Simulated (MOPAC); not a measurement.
# C4H5NS (5-methylthiazole) at PM3

Aim: the vertical ionisation energy of C4H5NS (5-methylthiazole) at PM3, from 2 runs. 

The results are computed with MOPAC 23.2.5.

8 further runs of the same task are left out: 8 set aside as unsound or not needed.

## Step 1: Starting point

The species is C4H5NS (11 atoms), meant as a singlet with charge 0. SMILES: `Cc1cncs1`. The shape was relaxed beforehand at PM3.

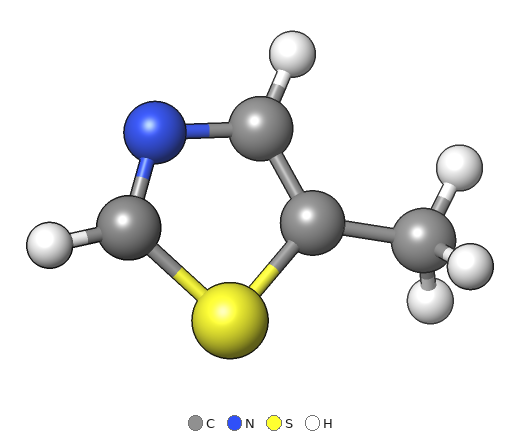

The structure, seen from a chosen angle (carbon grey, nitrogen blue, sulfur yellow, hydrogen white).

## Step 2: Vibrational wavenumbers at PM3

The input, job.mop:

```
PM3 THERMO SINGLET FORCE AUX(PRECISION=6) T=10M THREADS=1
5-methylthiazole

C     -0.166347 1    -0.412918 1     1.699614 1
C     -0.123324 1    -0.040324 1     0.274171 1
C      0.989143 1    -0.122378 1    -0.524769 1
N      0.769242 1     0.293465 1    -1.851026 1
C     -0.481962 1     0.678575 1    -2.040520 1
S     -1.495122 1     0.567000 1    -0.620774 1
H      0.812379 1    -0.772564 1     2.045291 1
H     -0.896953 1    -1.213120 1     1.880482 1
H     -0.445958 1     0.444189 1     2.327389 1
H      1.984874 1    -0.466723 1    -0.235234 1
H     -0.831802 1     1.033086 1    -3.011204 1
```

Started as:

```bash
$ mopac job.mop
```

job.out:

```text
MOPAC v23.2.5
PM3 CALCULATION RESULTS
[...]
           Empirical Formula: C4 H5 N S  =    11 atoms
      MOLECULAR POINT GROUP   :   Cs
[...]
 DIPOLE           X         Y         Z       TOTAL
 POINT-CHG.    -0.824    -1.368     0.001     1.597
 HYBRID        -0.529     0.674    -0.000     0.857
 SUM           -1.353    -0.694     0.000     1.521
          GRADIENT NORM =   0.07641
[...]
         ENERGY IS NOT MEANINGFULL. ZERO POINT ENERGY PRINTED
[...]
 FREQUENCY           -92.34         C  1 -- H  8         +33.5% (-99.9%)      0.1%
[...]
 FREQUENCY           222.56         C  1 -- C  2         +20.1% (215.7%)      0.0%
[...]
 FREQUENCY          3071.15         C  1 -- H  7         +63.6% ( 82.3%)     98.8%
[...]
 FREQUENCY          3075.64         C  5 -- H 11         +53.8% ( 75.4%)    100.0%
[...]
 FREQUENCY          3081.41         C  3 -- H 10         +53.3% ( 75.3%)    100.0%
[...]
 FREQUENCY          3165.58         C  1 -- H  7         +34.0% ( 56.2%)     97.2%
[...]
   TEMP. (K)   PARTITION FUNCTION   H.O.F.    ENTHALPY  HEAT CAPACITY ENTROPY
                                   KCAL/MOL   CAL/MOLE    CAL/K/MOL  CAL/K/MOL
 298.00  VIB.     0.8325D+01                  1847.6199    14.6360    10.4115
         ROT.     0.1505D+06                   888.2803     2.9808    26.6720
         INT.     0.1253D+07                  2735.9002    17.6168    37.0835
         TRA.     0.9545D+27                  1480.4672     4.9680    39.6903
         TOT.                       32.543    4216.3673    22.5848    76.7738
 200.00  VIB.     0.3197D+01                   713.8450     8.5373     5.8789
         ROT.     0.8276D+05                   596.1613     2.9808    25.4834
[...]
           FORCE CONSTANT IN CARTESIAN COORDINATES (Millidynes/A)
    ATOM   CHEMICAL       X               Y               Z
   NUMBER   SYMBOL  FORCE CONSTANT  FORCE CONSTANT  FORCE CONSTANT
      1       C        9.045166        8.326530        7.992321
      2       C       11.965602        8.574038        2.150558
      3       C       10.013165       13.596542        2.235884
      4       N        7.609542       10.830769        1.226092
      5       C        9.080975       11.028446        1.688817
      6       S        3.412692        4.663265        0.529425
      7       H        1.258283        4.808385        0.648201
      8       H        1.204276        1.672950        3.758241
      9       H        1.203557        1.673971        3.757939
     10       H        1.055667        4.794020        0.334922
[...]
 * JOB ENDED NORMALLY *
[...]
```

Wall time 0.21 s (1 thread of Arm Neoverse N1, shared host).

## Step 3: The doublet cation: a single-point energy at PM3

The input, input.mop:

```
PM3 DISP CHARGE=1 1SCF DOUBLET UHF AUX(PRECISION=6) THREADS=1
C4H5NS, PM3

C     -0.166347 +1    -0.412918 +1     1.699614 +1
C     -0.123324 +1    -0.040324 +1     0.274171 +1
C      0.989143 +1    -0.122378 +1    -0.524769 +1
N      0.769242 +1     0.293465 +1    -1.851026 +1
C     -0.481962 +1     0.678575 +1    -2.040520 +1
S     -1.495122 +1     0.567000 +1    -0.620774 +1
H      0.812379 +1    -0.772564 +1     2.045291 +1
H     -0.896953 +1    -1.213120 +1     1.880482 +1
H     -0.445958 +1     0.444189 +1     2.327389 +1
H      1.984874 +1    -0.466723 +1    -0.235234 +1
H     -0.831802 +1     1.033086 +1    -3.011204 +1
```

Started as:

```bash
$ mopac input.mop
```

input.out:

```text
MOPAC v23.2.5
PM3 CALCULATION RESULTS
[...]
           Empirical Formula: C4 H5 N S  =    11 atoms
      MOLECULAR POINT GROUP   :   Cs
[...]
     SCF FIELD WAS ACHIEVED
[...]
                              SUM =        254.21203 KCAL/MOL = FINAL HEAT OF FORMATION
          TOTAL ENERGY            =       -889.04838 EV
          ELECTRONIC ENERGY       =      -3394.83530 EV
          CORE-CORE REPULSION     =       2505.78692 EV
          COSMO AREA              =        128.55 SQUARE ANGSTROMS
          COSMO VOLUME            =        119.29 CUBIC ANGSTROMS
          IONIZATION POTENTIAL    =         15.817912 EV
          ALPHA SOMO LUMO (EV)    =        -15.818 -7.307
          BETA  SOMO LUMO (EV)    =        -16.091 -9.207
          NO. OF ALPHA ELECTRONS  =         16
          NO. OF BETA  ELECTRONS  =         15
          MOLECULAR WEIGHT        =         99.1502         POINT GROUP:  Cs
[...]
                             CARTESIAN COORDINATES
   1    C       -0.166347000    -0.412918000     1.699614000
   2    C       -0.123324000    -0.040324000     0.274171000
   3    C        0.989143000    -0.122378000    -0.524769000
   4    N        0.769242000     0.293465000    -1.851026000
   5    C       -0.481962000     0.678575000    -2.040520000
   6    S       -1.495122000     0.567000000    -0.620774000
   7    H        0.812379000    -0.772564000     2.045291000
   8    H       -0.896953000    -1.213120000     1.880482000
   9    H       -0.445958000     0.444189000     2.327389000
  10    H        1.984874000    -0.466723000    -0.235234000
  11    H       -0.831802000     1.033086000    -3.011204000
           Empirical Formula: C4 H5 N S  =    11 atoms
[...]
              NET ATOMIC CHARGES AND DIPOLE CONTRIBUTIONS
  ATOM NO.   TYPE          CHARGE      No. of ELECS.   s-Pop       p-Pop
    1          C          -0.096291        4.0963     1.12773     2.96856
    2          C          -0.106209        4.1062     1.25866     2.84755
    3          C           0.097351        3.9026     1.24232     2.66033
    4          N          -0.038090        5.0381     1.64103     3.39706
    5          C          -0.070542        4.0705     1.27313     2.79741
    6          S           0.484013        5.5160     1.89638     3.61961
    7          H           0.095932        0.9041     0.90407
    8          H           0.127183        0.8728     0.87282
    9          H           0.127484        0.8725     0.87252
   10          H           0.183140        0.8169     0.81686
   11          H           0.196029        0.8040     0.80397
 DIPOLE           X         Y         Z       TOTAL
 POINT-CHG.    -0.692    -0.166     1.307     1.488
 HYBRID         0.680    -0.295     0.422     0.853
 SUM           -0.012    -0.461     1.729     1.790
[...]
                    (S**2)  =    0.815858
[...]
 * JOB ENDED NORMALLY *
[...]
```

It took 0.04 s on 1 thread of Arm Neoverse N1, shared host.

## Step 4: Outcome

Level: PM3.

```
                                          quantity                 value
                     run 2, PM3: heat of formation         32.5 kcal/mol
            run 2, PM3: lowest harmonic wavenumber  92i cm⁻¹ (imaginary)
           run 2, PM3: highest harmonic wavenumber             3166 cm⁻¹
                      doublet cation: total energy          -32.67193 Eh
        doublet cation: HOMO energy (over α and β)             -15.82 eV
        doublet cation: LUMO energy (over α and β)              -9.21 eV
                 doublet cation: heat of formation        254.2 kcal/mol
                              doublet cation: ⟨S²⟩                 0.816
vertical ionisation energy (to the doublet cation)              9.613 eV
```

What this shows: The vertical ionisation energy comes to 9.61 eV (927 kJ/mol). 1 mode is imaginary (lowest 92i cm⁻¹): a first-order saddle point.
